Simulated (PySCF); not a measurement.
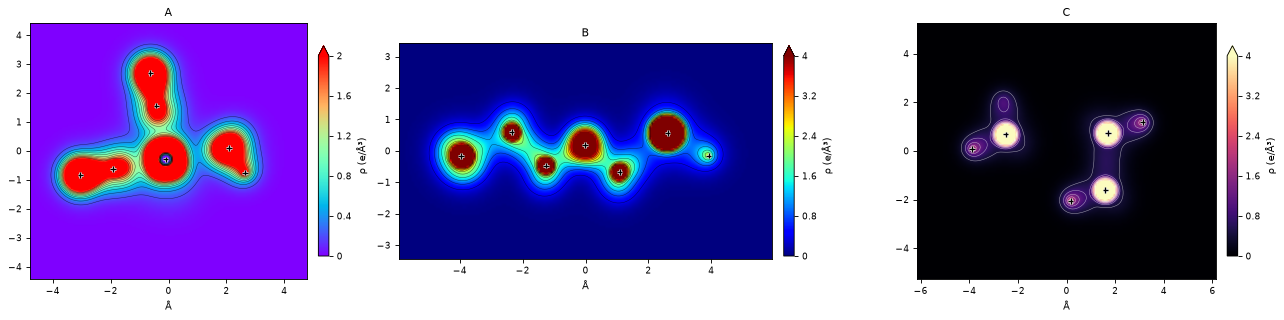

The electron density of 3 systems, each on a plane through atoms (crosses mark nuclei in the plane).

Computed with PySCF, PBE0/def2-SVPD, SCF density, gas phase.

System 1: C₃H₆N₂O₃Ru, the plane of atoms N2, Ru1 and C12. Geometry: PBE0-D3(BJ)/def2-SVP; core potentials replace the inner electrons of Ru.

```yaml
atoms:
  - { symbol: Ru, position_ang: [0.4634, -0.0044, 0.2465] }
  - { symbol: N, position_ang: [-1.6537, -0.0304, 0.9071] }
  - { symbol: H, position_ang: [-2.1544, -0.8736, 0.6314] }
  - { symbol: H, position_ang: [-2.1926, 0.7731, 0.5883] }
  - { symbol: H, position_ang: [-1.6612, -0.0047, 1.9261] }
  - { symbol: N, position_ang: [-0.3452, 0.0086, -1.9760] }
  - { symbol: H, position_ang: [-1.2605, -0.3976, -2.1650] }
  - { symbol: H, position_ang: [0.3211, -0.5274, -2.5293] }
  - { symbol: H, position_ang: [-0.3517, 0.9520, -2.3585] }
  - { symbol: C, position_ang: [2.2295, 0.0080, -0.2803] }
  - { symbol: O, position_ang: [3.3256, 0.0105, -0.6381] }
  - { symbol: C, position_ang: [0.6884, 1.6692, 1.0847] }
  - { symbol: O, position_ang: [0.8909, 2.5942, 1.7533] }
  - { symbol: C, position_ang: [0.7247, -1.6673, 1.0908] }
  - { symbol: O, position_ang: [0.9430, -2.5865, 1.7630] }
```

System 2: C₃H₉ClGeO (SMILES ClCCO[CH2][GeH3]), the plane of atoms C3, O4 and C5. Geometry: GFN2-xTB.

```yaml
atoms:
  - { symbol: Cl, position_ang: [3.9424, 0.0046, 0.3194] }
  - { symbol: C, position_ang: [2.2898, 0.6410, 0.4278] }
  - { symbol: C, position_ang: [1.2940, -0.4031, -0.0502] }
  - { symbol: O, position_ang: [0.0094, 0.1595, 0.0616] }
  - { symbol: C, position_ang: [-1.0287, -0.7035, -0.3532] }
  - { symbol: Ge, position_ang: [-2.6383, 0.3994, -0.0627] }
  - { symbol: H, position_ang: [2.0978, 0.9017, 1.4680] }
  - { symbol: H, position_ang: [2.2324, 1.5339, -0.1937] }
  - { symbol: H, position_ang: [1.3692, -1.3125, 0.5662] }
  - { symbol: H, position_ang: [1.5022, -0.6787, -1.0958] }
  - { symbol: H, position_ang: [-1.0318, -1.6256, 0.2432] }
  - { symbol: H, position_ang: [-0.8977, -0.9955, -1.4037] }
  - { symbol: H, position_ang: [-2.7231, 0.7781, 1.3742] }
  - { symbol: H, position_ang: [-3.8849, -0.3322, -0.4457] }
  - { symbol: H, position_ang: [-2.5374, 1.6409, -0.8774] }
```

System 3: H₁₂Si₅ (n-SiSiSiSiSiH12), the plane of atoms Si2, Si1 and H8. Geometry: PBE0-D3(BJ)/def2-SVP.

```yaml
atoms:
  - { symbol: Si, position_ang: [0.0516, 1.0813, 2.3595] }
  - { symbol: Si, position_ang: [1.3845, -0.5176, 1.2754] }
  - { symbol: Si, position_ang: [0.0011, -1.9133, -0.0050] }
  - { symbol: Si, position_ang: [-1.3939, -0.5189, -1.2741] }
  - { symbol: Si, position_ang: [-0.0581, 1.0897, -2.3393] }
  - { symbol: H, position_ang: [-0.9718, 0.3927, 3.2048] }
  - { symbol: H, position_ang: [0.8776, 1.9762, 3.2266] }
  - { symbol: H, position_ang: [-0.6578, 1.9132, 1.3391] }
  - { symbol: H, position_ang: [2.1745, -1.2992, 2.2785] }
  - { symbol: H, position_ang: [2.3409, 0.1811, 0.3581] }
  - { symbol: H, position_ang: [-0.8032, -2.8017, 0.8922] }
  - { symbol: H, position_ang: [0.8230, -2.7667, -0.9206] }
  - { symbol: H, position_ang: [-2.3577, 0.1709, -0.3581] }
  - { symbol: H, position_ang: [-2.1743, -1.3030, -2.2829] }
  - { symbol: H, position_ang: [0.6134, 1.9384, -1.3073] }
  - { symbol: H, position_ang: [0.9953, 0.4089, -3.1530] }
  - { symbol: H, position_ang: [-0.8737, 1.9674, -3.2336] }
```

> Match each panel to its system.

Panel A is system 1, C₃H₆N₂O₃Ru: the plane holds Ru, N, H, C and O. C–O (1.15 Å): the density is about 3.8 e/Å³ at the midpoint. Panel B is system 2, C₃H₉ClGeO: the plane holds Cl, C, O, Ge and H. C–O (1.41 Å): ρ is about 2.1 e/Å³ halfway, with its minimum of 1.8 e/Å³ about 0.5 Å from C. Panel C is system 3, H₁₂Si₅: the plane holds Si and H. Si–Si (2.35 Å): the density is about 0.63 e/Å³ at the midpoint.

Timing: 3 timed runs behind this (TDDFT PBE0/def2-SVPD; inputs of 15 to 17 atoms) took 69 s to 5.7 min of wall time each, on one thread of Intel Xeon at 2.5 GHz or Intel Xeon at 2.7 GHz. The hosts were shared with other jobs, which can slow a run.
